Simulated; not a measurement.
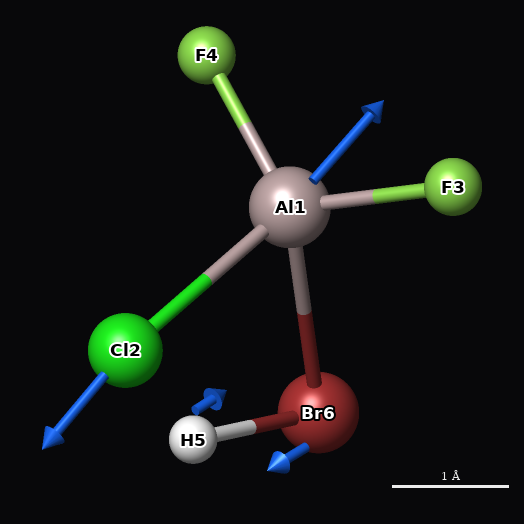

Arrows show the forces on the atoms, 0.9 Å of arrow for 1 eV/Å; forces under a tenth of the largest aren't drawn. Level of theory: PBE0-D4/def2-SVP.

On which atom is the force largest, and how large is it?

On Al1: 1.10 eV/Å.

Along which bond is the force strongest?

Al1–Cl2, now 2.150 Å: the forces push its atoms apart, so a first step downhill lengthens it.

List the force components in the frame of the picture (x right, y up, z towards the viewer), in eV/Å.

| atom | Fx | Fy | Fz |
| --- | --- | --- | --- |
| Al1 | 0.68 | 0.78 | −0.37 |
| Cl2 | −0.60 | −0.72 | 0.30 |
| F3 | −0.02 | −0.01 | −0.01 |
| F4 | 0.01 | −0.02 | 0.01 |
| H5 | 0.31 | 0.20 | −0.27 |
| Br6 | −0.37 | −0.23 | 0.35 |

Timing: the PBE0-D4/def2-SVP run behind this (6 atoms in its input) took 91 s on 4 threads of Intel Xeon at 2.5 GHz. The host was shared, and the program was a development build.
